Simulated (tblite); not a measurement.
**C$_{3}$H$_{8}$SSi: molecular dynamics (part 1 of 3)**

The run: molecular dynamics of C$_{3}$H$_{8}$SSi, SMILES C=C(C)S[SiH3]. Method and program: GFN2-xTB Langevin dynamics, gas phase (tblite 0.8.0).

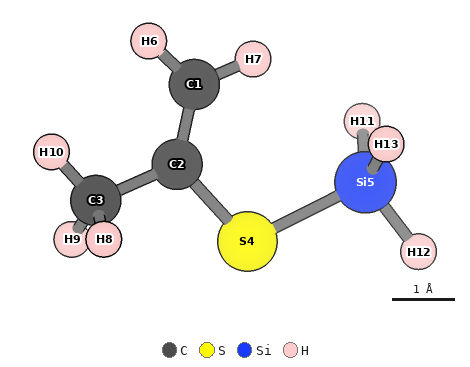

Figure 1. The starting structure (ball-and-stick view, seen at a tilt; atoms are numbered from 1 in the order of the input). Bond lengths as drawn: C–C 1.32 to 1.49 Å, C–H 1.08 to 1.09 Å, C–S 1.78 Å, H–Si 1.45 to 1.46 Å and S–Si 2.15 Å.

## The input
```
{"job": {"kind": "md", "xc": "GFN2-xTB", "basis": "xTB", "temperature": 600, "steps": 2000, "every": 50}, "charge": 0, "multiplicity": 1}
C     -0.529377     0.771504     0.979526
C     -0.720713    -0.008272    -0.072849
C     -2.060116    -0.517186    -0.498622
S      0.576811    -0.570649    -1.148869
Si     2.429355    -0.046352    -0.198959
H     -1.362315     1.076486     1.590562
H      0.438507     1.134489     1.277368
H     -2.096371    -1.600179    -0.385997
H     -2.227730    -0.290234    -1.549833
H     -2.849850    -0.068376     0.098402
H      2.561524     1.405544    -0.152512
H      3.397648    -0.656822    -1.092569
H      2.438239    -0.629466     1.136623
```

The first line tells a small driver script what to run in tblite; the rest is the geometry in Å.

Command:
```bash
OMP_NUM_THREADS=1 python <driver script> task.json out
```

## Output
```
t/fs     T/K      E/eV
    0.0   500.1   -421.08791
   25.0   276.7   -420.60558
   50.0   341.4   -420.28574
   75.0   496.5   -420.48289
  100.0   544.3   -420.23610
  125.0   568.2   -420.25063
  150.0   478.0   -420.06912
  175.0   449.7   -420.02183
  200.0   639.1   -420.31730
  225.0   547.3   -420.12493
  250.0   652.0   -419.77966
  275.0   397.1   -419.61600
  300.0   621.7   -420.13351
  325.0   577.1   -420.09017
  350.0   538.4   -420.07298
  375.0   850.3   -420.09916
  400.0   674.5   -419.91772
  425.0   569.2   -419.56857
  450.0   809.3   -420.28277
  475.0   724.5   -420.25295
  500.0   716.3   -420.22554
  525.0   472.5   -420.20171
  550.0   591.9   -420.02696
  575.0   712.7   -419.92251
  600.0   566.9   -419.71601
  625.0   650.8   -419.93579
  650.0   731.6   -420.08621
  675.0   585.2   -419.97311
  700.0   539.5   -420.15389
  725.0   554.9   -420.02699
  750.0   416.3   -419.66112
  775.0   549.1   -419.87432
  800.0   917.5   -420.08963
  825.0   807.1   -419.74846
  850.0   926.1   -420.29023
  875.0   782.1   -420.10015
  900.0   617.7   -420.00094
  925.0   698.0   -420.13839
  950.0   633.7   -420.05520
  975.0   679.6   -420.22977
 1000.0   527.1   -420.22351
```

## Trajectory as extended XYZ (Å, eV, eV/Å), 41 frames, from step=0 to step=40
```
13
Properties=species:S:1:pos:R:3:forces:R:3 step=0 time_fs=0.0 energy=-421.08791 temperature=500.1
C    -0.5294    0.7715    0.9795    0.0019  -0.0088   0.0038
C    -0.7207   -0.0083   -0.0728    0.0016   0.0073   0.0028
C    -2.0601   -0.5172   -0.4986    0.0020   0.0017   0.0019
S     0.5768   -0.5706   -1.1489    0.0003  -0.0024   0.0046
Si    2.4294   -0.0464   -0.1990    0.0052   0.0010   0.0007
H    -1.3623    1.0765    1.5906   -0.0063  -0.0009  -0.0065
H     0.4385    1.1345    1.2774    0.0033   0.0015  -0.0034
H    -2.0964   -1.6002   -0.3860   -0.0027   0.0040  -0.0050
H    -2.2277   -0.2902   -1.5498   -0.0004   0.0033  -0.0003
H    -2.8498   -0.0684    0.0984   -0.0007  -0.0081   0.0042
H     2.5615    1.4055   -0.1525    0.0014   0.0024  -0.0039
H     3.3976   -0.6568   -1.0926   -0.0033  -0.0027  -0.0003
H     2.4382   -0.6295    1.1366   -0.0025   0.0017   0.0016
13
Properties=species:S:1:pos:R:3:forces:R:3 step=1 time_fs=25.0 energy=-420.60558 temperature=276.7
C    -0.5085    0.7543    0.9960   -2.0688  -2.4770  -3.1314
C    -0.7576   -0.0324   -0.1068    0.4457   0.9883   2.0425
C    -2.1246   -0.5272   -0.5015    0.1318  -0.1918  -1.0184
S     0.5478   -0.5516   -1.1319    0.3098  -0.5901  -0.8128
Si    2.3877   -0.0149   -0.2005    0.8566   1.4673   0.4916
H    -1.3747    0.9563    1.5512   -0.5327   0.5851   0.9281
H     0.4249    1.1216    1.2133    1.4703   0.6451   0.5566
H    -2.3114   -1.6320   -0.3415    0.4935   1.2461  -0.1137
H    -2.3030   -0.3128   -1.6154    0.2306  -0.3079   1.5644
H    -2.8019    0.0549    0.1060   -0.5400  -0.1215  -0.1034
H     2.4479    1.5516   -0.2201   -0.0338  -1.3313  -0.0006
H     3.5122   -0.5585   -0.9772   -0.4952   0.0509   0.0075
H     2.5386   -0.4568    1.2060   -0.2680   0.0370  -0.4103
13
Properties=species:S:1:pos:R:3:forces:R:3 step=2 time_fs=50.0 energy=-420.28574 temperature=341.4
C    -0.6821    0.8024    1.0981    2.6143  -0.7962  -1.9191
C    -0.8540    0.0554   -0.0065    0.7276  -0.9295  -0.0566
C    -2.1699   -0.5194   -0.4261   -1.0341   1.4542  -0.9232
S     0.4985   -0.5600   -1.1254   -1.0562   1.2172   0.8040
Si    2.3442    0.0978   -0.1441   -0.8540  -1.8821  -0.9465
H    -1.5550    1.0772    1.6363    0.1752   0.3616   0.5970
H     0.4414    1.0761    1.2852   -2.5979  -0.0001   0.2915
H    -2.2162   -1.6047   -0.6102    0.3015   0.6349   0.3593
H    -2.4788   -0.0124   -1.4098    0.4309  -0.7487   1.1241
H    -2.9128   -0.1710    0.3230    0.2265  -0.6333  -0.4434
H     2.5232    1.4905    0.0595    0.1392   0.7203   0.0641
H     3.1337   -0.5953   -1.1845    0.2252   0.4080   0.5034
H     1.9785   -0.7623    0.9696    0.7018   0.1937   0.5453
13
Properties=species:S:1:pos:R:3:forces:R:3 step=3 time_fs=75.0 energy=-420.48289 temperature=496.5
C    -0.7475    0.7183    1.0785   -0.9930   0.9611   2.3929
C    -0.8362    0.0057    0.0112   -1.9879  -1.5359  -1.5952
C    -2.1446   -0.5710   -0.4957   -0.6702   0.8237   0.5744
S     0.3843   -0.4901   -1.0844    1.4681  -0.6684  -0.6091
Si    2.2251    0.0990   -0.1586    0.5426   0.9112   0.5688
H    -1.7497    0.8682    1.5974    1.8515   0.2077  -0.2252
H     0.2251    1.0176    1.4491   -0.5872   0.3417   0.3181
H    -2.0445   -1.6145   -0.6699    0.0819  -1.0052   0.3236
H    -2.3391   -0.1914   -1.4750   -0.1767   0.6118  -0.7188
H    -3.0514   -0.3591    0.1240    0.9693  -0.1535  -0.2411
H     2.0153    1.5382   -0.0337   -0.0277   0.1720   0.1073
H     3.2382    0.0004   -1.1735    0.1246  -0.3934  -0.3077
H     2.7834   -0.2957    1.1748   -0.5952  -0.2729  -0.5881
13
Properties=species:S:1:pos:R:3:forces:R:3 step=4 time_fs=100.0 energy=-420.23610 temperature=544.3
C    -0.8208    0.6292    1.1531   -2.0995   0.1966   0.8499
C    -0.9517   -0.0799    0.0936   -1.3948  -1.8843  -3.7324
C    -2.2524   -0.6328   -0.5537    2.9347  -2.2194   0.6280
S     0.4131   -0.4594   -1.0789   -0.9228   0.3693   0.5385
Si    2.2020    0.2304   -0.1488   -0.3132   1.4703   0.7848
H    -1.7315    0.8426    1.6893    0.3002   0.2102   0.4200
H     0.1058    0.9620    1.3934    2.0619   1.0911   1.2271
H    -1.9485   -1.7013   -0.8266   -0.7081   1.0263   0.5127
H    -2.4111   -0.1988   -1.4760   -0.0038   1.2623  -1.9461
H    -3.1900   -0.6284   -0.0802   -0.5936   0.1075   1.3788
H     2.2141    1.7815    0.3494   -0.0787  -1.7536  -0.5652
H     3.0624    0.0062   -1.2572    0.6037   0.0146  -0.4400
H     2.3373   -0.7444    0.9134    0.2141   0.1092   0.3439
13
Properties=species:S:1:pos:R:3:forces:R:3 step=5 time_fs=125.0 energy=-420.25063 temperature=568.2
C    -0.8574    0.4276    1.2423    3.4880  -0.6348  -2.5148
C    -0.9659   -0.1435    0.0312   -1.5706   0.1191   0.5893
C    -2.3316   -0.5749   -0.4829   -0.5519  -1.0204   0.5162
S     0.3448   -0.4616   -1.0166    1.3005   0.0292  -0.8100
Si    2.2480    0.2873   -0.1527    0.1251  -3.5797  -2.7734
H    -1.7471    0.6204    1.6941   -1.3704   0.7349   1.8408
H     0.2306    0.6915    1.4702   -2.0312  -0.0508   0.6098
H    -2.4008   -1.6614   -0.7735    0.5135   0.9299   0.3746
H    -2.7515   -0.0505   -1.3330    0.5463   0.3994  -0.2010
H    -3.0596   -0.4309    0.3325    0.2378  -0.1064  -0.2026
H     2.2496    1.5246    0.3830   -0.1078   2.8417   1.1850
H     3.1111    0.0955   -1.4089   -0.6613   0.3831   0.8811
H     2.6251   -0.8394    0.6671    0.0821  -0.0453   0.5051
13
Properties=species:S:1:pos:R:3:forces:R:3 step=6 time_fs=150.0 energy=-420.06912 temperature=478.0
C    -0.8539    0.3073    1.3605   -1.7047  -0.9080  -0.5785
C    -1.0746   -0.1115    0.1178    0.9745  -0.8157  -0.2939
C    -2.3827   -0.5359   -0.4445   -2.3668   3.4873   1.1969
S     0.3506   -0.4420   -1.0238   -0.3964  -0.1191   0.4025
Si    2.2390    0.2679   -0.1650   -0.4971   1.4840   1.1123
H    -1.7615    0.2462    2.0343    1.6613   0.5972  -0.4855
H     0.1630    0.5179    1.5703    0.1243   0.3499   1.0597
H    -2.5572   -1.5548   -0.6436    0.3094  -0.8118  -0.5945
H    -2.7014    0.1983   -1.2452    0.7670  -1.3137   0.0328
H    -3.2204   -0.2113    0.3171    1.4427  -0.8548  -0.6646
H     1.6646    1.6484    0.1724    0.6663  -0.6331  -0.2642
H     3.2766    0.3331   -1.2044   -0.4637  -0.2653   0.2070
H     2.8037   -0.1331    1.2135   -0.5170  -0.1972  -1.1301
13
Properties=species:S:1:pos:R:3:forces:R:3 step=7 time_fs=175.0 energy=-420.02183 temperature=449.7
C    -0.9549    0.2029    1.3760   -1.5292  -0.0470   3.3168
C    -1.0263   -0.1110    0.1437   -0.1043  -1.7942  -3.6705
C    -2.3430   -0.4301   -0.4721   -1.9630   4.2676  -0.2830
S     0.3190   -0.4240   -1.0226   -0.5755   0.4433   0.1217
Si    2.1037    0.3062   -0.0719   -0.6967   0.6943  -0.1741
H    -1.9722    0.2465    1.8428    1.2456   0.2205   0.1533
H    -0.1221    0.0322    1.9954    0.7943   0.7309   0.5415
H    -2.6875   -1.4013   -0.4965    0.2931  -2.0902  -0.5697
H    -2.4788    0.1618   -1.3989    0.5217  -1.0988  -0.3239
H    -3.2158    0.0669    0.0684    1.0542  -0.3104   0.3884
H     2.2633    1.7840   -0.0181   -0.2743  -0.6144   0.2381
H     3.0372   -0.2406   -0.9667    0.9758  -0.3297  -0.8884
H     2.0423   -0.6314    0.9928    0.2581  -0.0718   1.1499
13
Properties=species:S:1:pos:R:3:forces:R:3 step=8 time_fs=200.0 energy=-420.31730 temperature=639.1
C    -0.9550    0.0619    1.4627    1.6606   0.9889  -0.2380
C    -1.1433   -0.1668    0.1956    0.6462  -0.3269  -2.2700
C    -2.4042   -0.3498   -0.5771   -1.1560  -1.0897   2.9014
S     0.2534   -0.3925   -0.9523   -0.2038   0.1501   0.4005
Si    2.0400    0.3033    0.0165    0.6417  -1.3575   0.0641
H    -1.8293    0.1263    2.0068   -1.0779   0.2959   1.5867
H     0.0368    0.4365    1.7641   -0.9711  -0.7010   0.4739
H    -2.7501   -1.3734   -0.5298    0.5688  -0.6903  -0.7259
H    -2.3279    0.0649   -1.5000    0.5176   0.5274  -2.8029
H    -3.2989    0.0979   -0.1648    0.0156   0.8939   0.8510
H     1.9978    1.6971    0.1841   -0.1007   1.4174  -0.2067
H     3.0555   -0.1722   -0.9928   -0.5839   0.2606   0.7764
H     2.1861   -0.0714    1.4714    0.0430  -0.3688  -0.8105
13
Properties=species:S:1:pos:R:3:forces:R:3 step=9 time_fs=225.0 energy=-420.12493 temperature=547.3
C    -1.0802   -0.0171    1.5268   -3.4852   0.4455  -4.0899
C    -1.2169   -0.1751    0.1495   -0.6197   0.7090   2.9569
C    -2.5087   -0.3632   -0.5830   -1.0288  -1.2501   1.4741
S     0.2023   -0.4226   -0.7978    0.6422  -0.3867  -1.2703
Si    2.0223    0.2847    0.1162   -0.5630   0.4579   1.1063
H    -2.0173    0.3177    2.0420    1.5952  -0.6264   0.0026
H    -0.0820    0.0125    1.7393    1.6070   0.2827   1.8078
H    -2.6842   -1.4366   -0.5050    0.4839  -0.6611  -0.9152
H    -2.6293   -0.0351   -1.5954    0.4802   0.2290  -0.2367
H    -3.4172   -0.1351   -0.0065    0.4494   1.2413   0.1103
H     1.8880    1.7806    0.2489    0.0350  -0.8281   0.1993
H     2.9379    0.0041   -0.9343    0.4654  -0.2386  -0.4443
H     2.2617   -0.5312    1.3725   -0.0618   0.6257  -0.7009
13
Properties=species:S:1:pos:R:3:forces:R:3 step=10 time_fs=250.0 energy=-419.77966 temperature=652.0
C    -1.2642    0.0553    1.6096   -1.2571  -0.9918   0.2241
C    -1.2612   -0.2258    0.3454   -0.9531  -0.7546  -3.7975
C    -2.5592   -0.3721   -0.4228   -0.2249  -0.5070  -2.3035
S     0.2159   -0.4871   -0.7707   -1.9351   0.3910   0.4605
Si    1.9968    0.2104    0.1023    0.2000   2.0561   1.0261
H    -2.2298   -0.1561    2.0874    0.9426   0.8183   0.4153
H    -0.2986    0.0120    1.9480    1.5406   0.4119   2.1617
H    -2.9386   -1.4211   -0.5879    1.3814   0.4446  -0.2966
H    -2.5018    0.1478   -1.4976   -0.1599  -1.0563   2.3721
H    -3.4313   -0.0664    0.1244   -0.0020   1.2540   0.3658
H     2.0204    1.5754    1.0079   -0.2544  -1.4780  -1.1407
H     2.7562    0.3604   -1.1119    0.2756   0.0527  -0.1047
H     2.3628   -0.8375    0.9826    0.4461  -0.6408   0.6175
13
Properties=species:S:1:pos:R:3:forces:R:3 step=11 time_fs=275.0 energy=-419.61600 temperature=397.1
C    -1.1948   -0.1461    1.6609    2.6163   1.5704   5.0839
C    -1.2614   -0.3189    0.4327   -1.9543  -1.8859  -7.5515
C    -2.5952   -0.3763   -0.3938   -0.4703   1.7626   0.0800
S     0.0142   -0.4993   -0.7366    1.6115  -0.5972  -0.6336
Si    1.9623    0.0981    0.1456    0.2377  -0.7210  -3.2218
H    -2.0926    0.1945    2.0496   -1.1057   0.1309   1.7680
H    -0.1804    0.0437    2.1338   -1.6744  -0.4508  -0.0648
H    -3.1653   -1.2233   -0.8012    1.3279  -0.5593   0.5959
H    -2.4526    0.2677   -1.2989    0.0892  -0.3570   0.7269
H    -3.3697    0.1232    0.2124    0.2636   0.0815  -0.0191
H     1.3498    0.9525    0.9871   -0.8980   2.1867   2.3725
H     2.6081    0.8541   -0.9772   -0.3495  -0.3647   0.4407
H     2.9125   -0.8530    0.5880    0.3058  -0.7962   0.4231
13
Properties=species:S:1:pos:R:3:forces:R:3 step=12 time_fs=300.0 energy=-420.13351 temperature=621.7
C    -1.1018   -0.2027    1.7866   -2.8236   0.0130  -3.6227
C    -1.3785   -0.2649    0.4412    0.2829  -0.2383   0.4151
C    -2.7459   -0.2934   -0.2413    0.5110  -1.7845   2.4113
S    -0.0032   -0.5517   -0.7739   -2.1590   0.2330   0.5946
Si    1.7830   -0.0149    0.1948    0.9901  -0.4839   0.6881
H    -2.0040   -0.0072    2.4007    1.3993  -0.3036   0.0315
H    -0.1209   -0.5040    1.9657    0.8200   0.1132   1.4013
H    -2.9940   -1.3415   -0.4824    0.3200  -0.0240   0.3825
H    -2.8804    0.1505   -1.1515    0.4191   1.7005  -2.0870
H    -3.5282    0.0377    0.4276   -0.0288   0.2351   0.3457
H     1.7755    0.9013    1.4028   -0.1352  -0.6875  -0.7842
H     2.3473    0.6653   -0.9584    0.4055   0.0254   0.1055
H     2.2922   -1.4480    0.4304   -0.0014   1.2017   0.1183
```

Timing: the tblite run behind this (13 atoms in its input) took 34 s (wall time) on one thread (processor not recorded).
